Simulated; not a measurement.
# GaH2N: the cost of one run

Method: DFT PBE+D3(BJ), scalar-relativistic, plane waves, PAW.

## (1) The structure to begin with

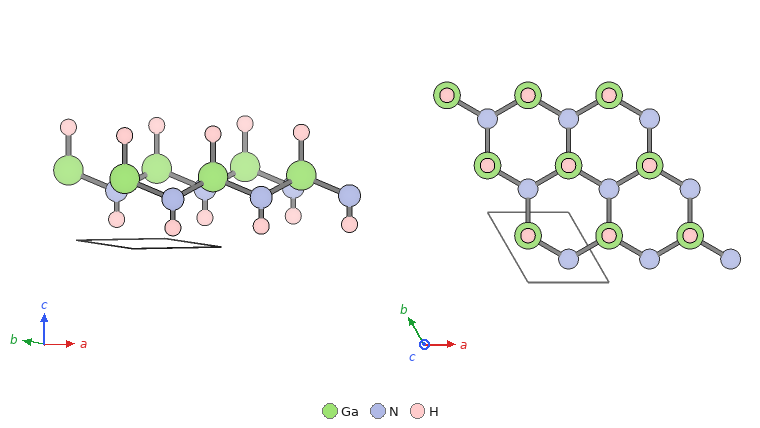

Start, viewed from the side (left, normal up) and from above (right); gallium green, nitrogen light blue, hydrogen pink; 3×3 surface cells (two deep in side views), with atoms on the cell's edges repeated; the outline under the slab is one cell, and the vacuum is left out.

As a file:

```
CELL_PARAMETERS angstrom
3.15169 0.00000 0.00000
-1.57584 2.72944 0.00000
0.00000 0.00000 32.00000
ATOMIC_POSITIONS crystal
Ga 0.33333 0.66667 0.51005
N 0.66667 0.33333 0.48995
H 0.33333 0.66667 0.55786
H 0.66667 0.33333 0.45807
```

## (2) A first look at the start

Along c the cell is not periodic, so the sheet has no images above or below.

File input.yaml:

```yaml
crystal:
  lattice:
    - [3.15169, 0.0, 0.0]
    - [-1.575845, 2.7294436049, 0.0]
    - [0.0, 0.0, 32.0]
  atoms:
    - { symbol: Ga, position: [0.3333333333, 0.6666666667, 0.5100520833] }
    - { symbol: "N", position: [0.6666666667, 0.3333333333, 0.4899479167] }
    - { symbol: H, position: [0.3333333333, 0.6666666667, 0.5578645833] }
    - { symbol: H, position: [0.6666666667, 0.3333333333, 0.4580729167] }
  periodic: [true, true, false]
basis:
  ecutwfc: 420
kpoints:
  mp_grid: { grid: [6, 6, 1] }
hamiltonian:
  xc: pbe
  dispersion: d3bj
scf:
  occupations: { method: gaussian, width: 0.1 }
output:
  forces: true
  stress: true
  eigenvalues: true
```

**Question.** How long does this run take on 1 thread of an Arm CPU, shared host, and how much memory does it need?

About 4 s, with a peak of 0.39 GiB.
